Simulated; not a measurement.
# Charge states of H_i in MgS

An H interstitial, placed behind an S atom, on its antibonding side (H_i) in MgS (F4̄3m), in a supercell of 54 atoms. The energies are r²SCAN results of an electronic-structure code. Formation energies are given with chemical potentials of the pure elements. The solid line is the lowest formation energy, dotted lines continue each charge state, and the slope is the charge.

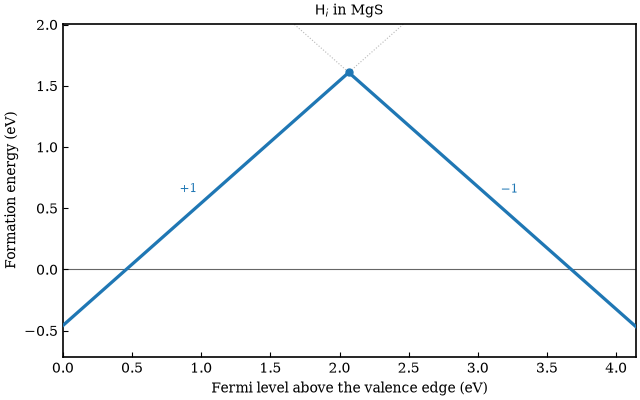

As the Fermi level rises through the gap, the lowest state goes +1 → −1. The transition level is ε(+1/−1) = 2.07 eV, counted from the valence edge. 0 is never the lowest state: the defect goes from +1 straight to −1, which is called negative-U behaviour.

Charge states from +1 to −1 were run. Only this site was run; in some charge states another one may be lower. The corrections for finite cell size reach 0.31 eV. The gap is 4.14 eV in r²SCAN, as a rule still less than the measured one. H is taken from the pure element. If one of its compounds is more stable under these conditions, the defect costs more, by the same amount in every charge state. Whether MgS takes this structure at room conditions isn't tested here.

Values given without a source come from calculations.

Measured cost of this study's runs, whether or not they are used above, all on 4 threads of Arm Neoverse V1, shared host:

| run | level | formula | atoms | charge | k-mesh | cutoff | runs | wall time |
| --- | --- | --- | --- | --- | --- | --- | --- | --- |
| cell relaxation | r2SCAN | MgS | 2 | 0 | 9×9×9 | 500 eV | 1 | 3.9 s |
| SCF | r2SCAN | MgS | 2 | 0 | 9×9×9 | 500 eV | 1 | 1 s |
| SCF | r2SCAN | MgS | 54 | 0 | 1×1×1 | 500 eV | 1 | 17 s |
| relaxation of atoms | r2SCAN | Mg27HS27 | 55 | -1 | 1×1×1 | 500 eV | 1 | 6.7 min |
| relaxation of atoms | r2SCAN, spin-polarised | Mg27HS27 | 55 | 0 | 1×1×1 | 500 eV | 1 | 17 min |
| relaxation of atoms | r2SCAN | Mg27HS27 | 55 | +1 | 1×1×1 | 500 eV | 1 | 4.1 min |
| relaxation of atoms and bands | r2SCAN | MgS | 2 | 0 | 3×3×3 | 500 eV | 1 | 3.9 s |
| SCF, from a saved state | r2SCAN | Mg27HS27 | 55 | -1 | 2×2×2 | 500 eV | 1 | 2.7 min |
| SCF, from a saved state | r2SCAN, spin-polarised | Mg27HS27 | 55 | 0 | 2×2×2 | 500 eV | 2 | 6.9 to 8.3 min each |
| SCF and fields at the nuclei, from a saved state | r2SCAN, spin-polarised | Mg27HS27 | 55 | 0 | 2×2×2 | 500 eV | 1 | 6.6 min |
| SCF, from a saved state | r2SCAN | Mg27HS27 | 55 | +1 | 2×2×2 | 500 eV | 1 | 2.8 min |
| SCF and bands | r2SCAN | MgS | 2 | 0 | 6×6×6 | 500 eV | 1 | 4.1 s |
| place-levels (post-processing) | r2SCAN | Mg27HS27 | 55 | 0 | – | – | 1 | 0.34 s |

Each time is that of one step. Some steps read the files of earlier runs, which need not all be listed here.
